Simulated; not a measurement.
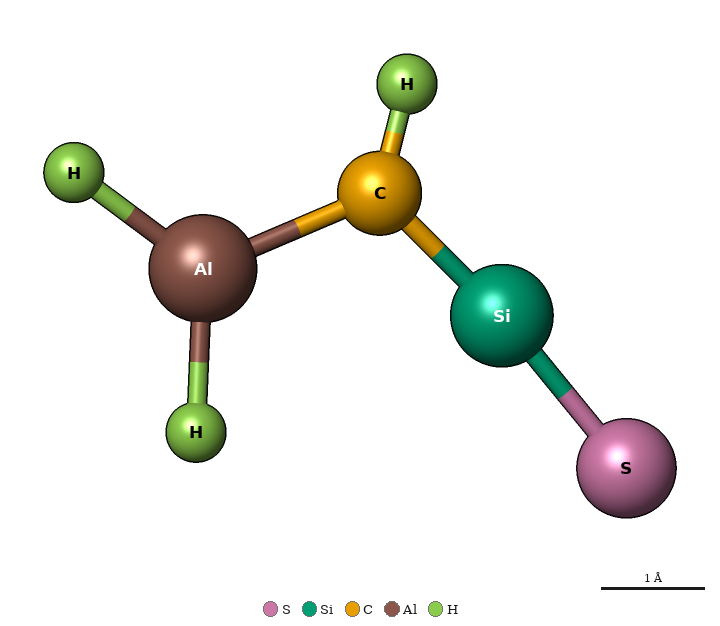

Every bond is drawn as one stick, whatever its order.

Computed geometry: PBE-D4/def2-SVP optimisation. No frequency run is at hand to confirm it as a minimum.

Question: Give the formula.

Answer: CH3AlSSi, 7 atoms: 1 carbon, 3 hydrogen, 1 aluminium, 1 sulfur and 1 silicon.

Question: What is the point group of this geometry?

Answer: Cs.

Time and hardware: the run behind this (7 atoms in its input) took 31 s of wall time on 2 threads of Arm Neoverse V1. The host was shared, so the time is rough. The program was a development build.
